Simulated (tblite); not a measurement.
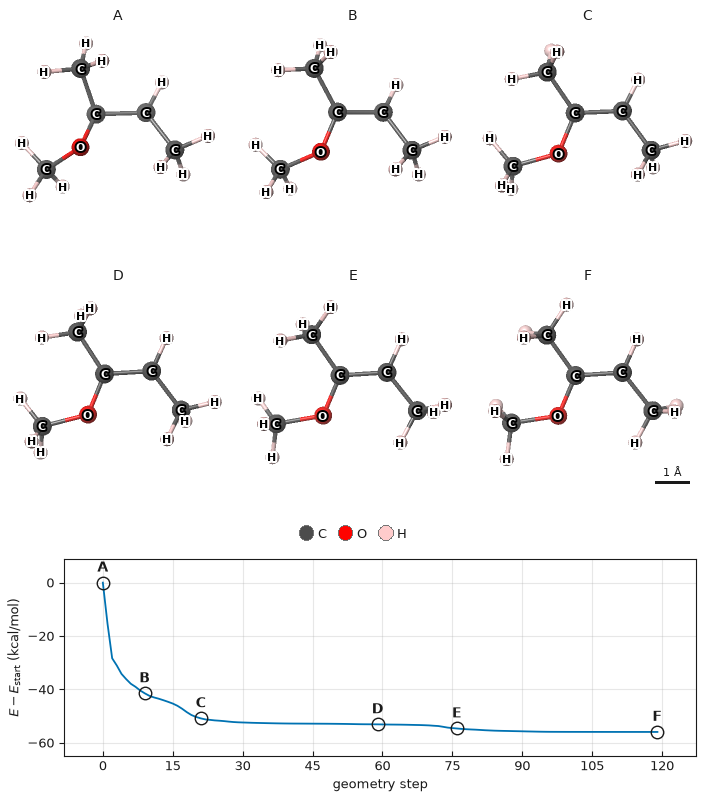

Frames of a relaxation of C5H10O (charge +1, multiplicity 2), marked on the history of the run. A ball-and-stick model, seen face on.

These are results of GFN2-xTB geometry optimisation, gas phase (tblite 0.8.0), not measurements. 

Describe the path.

The largest move after the best rigid fit is that of an H atom, 1.35 Å. Largest moves by element: H 1.35 Å, O 0.76 Å, C 0.49 Å. Some distances before and after: C–O 1.400 → 1.309 Å, C–C 1.489 → 1.398 Å, C–H 1.138 → 1.085 Å, C–C 1.512 → 1.477 Å. Bond angles that change, for instance: C–O–C 105.0° → 121.8°, C–C–C 107.2° → 121.6°, C–C–O 109.1° → 121.6°. Among other motions, groups turn about C–O by about 115°, C–C by about 35°. After 119 geometry steps the energy has fallen by 55.9 kcal/mol. Cost: 0.44 s on 1 thread of Arm Neoverse V2, on a shared host. From step 0 to 9: a C atom moves most (0.41 Å), energy −41.5 kcal/mol. From step 9 to 21: an H atom moves most (0.57 Å), energy −9.37 kcal/mol. From step 21 to 59: an H atom moves most (0.49 Å), energy −2.25 kcal/mol. From step 59 to 76: an H atom moves most (0.51 Å), energy −1.55 kcal/mol. From step 76 to 119: an H atom moves most (0.46 Å), energy −1.29 kcal/mol.

```csv
step,"E − E(0), kcal/mol"
0,0.00
1,-15.38
2,-28.35
3,-31.07
4,-34.19
5,-36.14
6,-37.89
7,-39.02
8,-40.39
9,-41.47
10,-42.42
16,-46.14
21,-50.85
27,-52.06
33,-52.55
39,-52.77
44,-52.83
50,-52.90
56,-53.06
62,-53.18
67,-53.32
73,-54.01
79,-55.01
85,-55.51
90,-55.70
96,-55.89
102,-55.92
108,-55.93
113,-55.94
119,-55.94
```
